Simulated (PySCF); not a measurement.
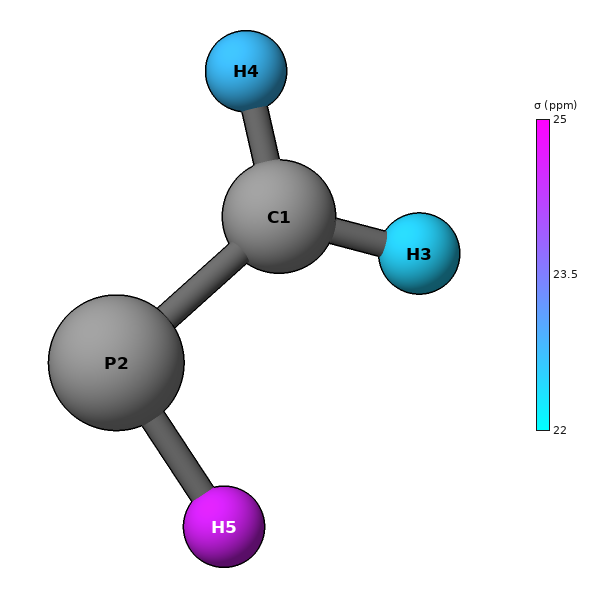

Atoms are coloured by their isotropic NMR shieldings (H only, the others grey). Computed geometry: PBE0-D3(BJ)/def2-TZVP optimisation. No frequency run is at hand to confirm it as a minimum. Method: GIAO PBE0/pcSseg-2 NMR shielding, non-relativistic, gas phase (PySCF 2.14.0).

List the isotropic NMR shieldings of the H atoms.

```json
{"atom": "H3", "σ (ppm)": "22.48"}
{"atom": "H4", "σ (ppm)": "22.74"}
{"atom": "H5", "σ (ppm)": "24.58"}
```

The PBE0/pcSseg-2 NMR shielding run behind this (5 atoms in its input) took 2.9 s on one thread of AMD EPYC 9R45, with a peak memory of 0.41 GiB. The host was shared with other jobs, which can slow a run.
